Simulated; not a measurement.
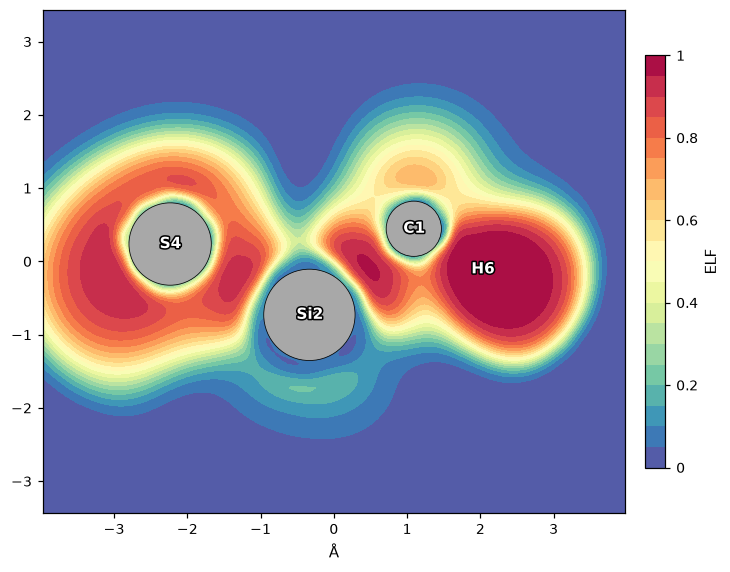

Figure. CH5FS2Si (SMILES C[SiH](F)SS). ELF on the plane of atoms Si2, C1 and H6. Grey discs cover the atomic cores.

Geometry: PBE0-D4/def2-TZVP.

Method: RKS PBE0-D4/def2-TZVPP.

```tsv
atom	x (Å)	y (Å)	z (Å)
C	-0.8290	-0.4963	1.0574
Si	0.5350	-0.7428	-0.1632
F	1.8866	-0.1577	0.4642
S	0.1719	0.1956	-2.0468
S	-0.2016	2.1169	-1.3816
H	-0.5598	-0.9476	2.0157
H	-1.0197	0.5669	1.2141
H	-1.7464	-0.9661	0.6958
H	0.7729	-2.1661	-0.5087
H	1.0733	2.5459	-1.3437
```

What does the map show?

Answer. Atoms in the plane: C, Si, S and H. C–Si (1.85 Å): the ELF peaks at about 0.95 between the atoms; a covalent bond. Si–S (2.14 Å): the ELF peaks at about 0.95 between the atoms (a shared electron pair). C–H (1.09 Å): the ELF climbs to about 1 towards the hydrogen, as it does in any bond to H; a covalent bond by its length. The ELF also peaks beside S4, away from the bonds: lone-pair regions.

Time and hardware: the PBE0-D4/def2-TZVPP single point behind this (10 atoms in its input) took 3.2 s on 4 threads of AMD EPYC 7B13. The command was `dft run in.yaml --threads 4 --pin off --events-out ev --progress --plain --max-ram 10444MiB`. The host was shared, and the program was a development build.
